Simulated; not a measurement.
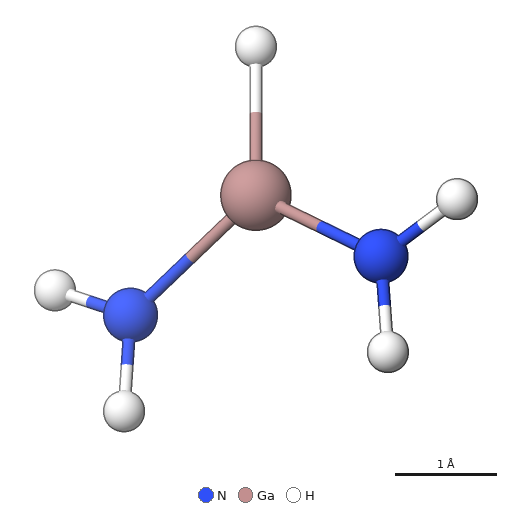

The picture shows the input geometry.

Input:

```yaml
crystal:
  periodic: [false, false, false]
  atoms:
    - {symbol: N, position_ang: [-1.049649, 0.718438, -0.930375]}
    - {symbol: Ga, position_ang: [0.193172, 0.505738, 0.376407]}
    - {symbol: N, position_ang: [0.884644, -1.158503, 0.598436]}
    - {symbol: H, position_ang: [-1.406579, -0.023964, -1.505982]}
    - {symbol: H, position_ang: [-1.523115, 1.587518, -1.102280]}
    - {symbol: H, position_ang: [0.647470, 1.696838, 1.264136]}
    - {symbol: H, position_ang: [1.604277, -1.370520, 1.266378]}
    - {symbol: H, position_ang: [0.649790, -1.955546, 0.033280]}
basis:
  gaussian: {orbitals: "6-31G*"}
hamiltonian: {xc: {name: PBE}}
md: {timestep: 1 fs, n_steps: 30, ensemble: nvt_nose_hoover, temperature: 1500, initial_velocities: maxwell_boltzmann, seed: 66}
```

Command:

```sh
dft run in.yaml --threads 2 --pin off --events-out ev --progress --plain --max-ram 22528MiB --backend cpu
```

Result (its end):

```
mean field -55420.17557406 eV, -2036.6538872026 hartree, gradient 1.6e-5 eV, S^2 0.000000; 1 other end points of the search recorded, 0 dependent functions left out
the calculation of the forces begins
reference -55420.17562123 eV, -2036.6538889359 hartree; 25, 25 occupied and 50, 50 virtual orbitals, 980 factors
md step    30: t =    30.00 fs  T =   783.0 K  F+E_penalty+E_count = -55420.17557406 eV  E_kin = 0.607250 eV  conserved = -55419.59210480 eV  (28 SCF iters)
Total energy: -55420.17562123 eV, -2036.6538889359 hartree
Atom 0 at    -1.108185     0.518599    -0.951128 Å, force    -1.615681     2.431726     1.724902 eV/Å
Atom 1 at     0.215489     0.554657     0.417182 Å, force    -0.850960    -1.501264    -1.140763 eV/Å
Atom 2 at     0.803882    -1.229784     0.434652 Å, force     2.720850     5.032709     0.682299 eV/Å
Atom 3 at    -0.544128     0.366820    -1.736669 Å, force     1.198419    -0.802488    -2.221847 eV/Å
Atom 4 at    -1.506844     1.498164    -1.149319 Å, force     0.495158    -1.427153     0.478867 eV/Å
Atom 5 at     0.743261     1.793721     1.109562 Å, force     0.383623     0.481567     0.600869 eV/Å
Atom 6 at     1.428868    -1.378857     1.197905 Å, force     0.725410    -0.623456     0.728336 eV/Å
Atom 7 at     0.242648    -1.961769     0.277956 Å, force    -3.056819    -3.591642    -0.852664 eV/Å
Dipole moment:     0.174934     0.101984     0.131672 e Å
```

The run converged.

Timing: the run behind this (8 atoms in its input) took 25 s of wall time on 2 threads of AMD EPYC 7R13. The host was shared with other jobs. The program was a development build.
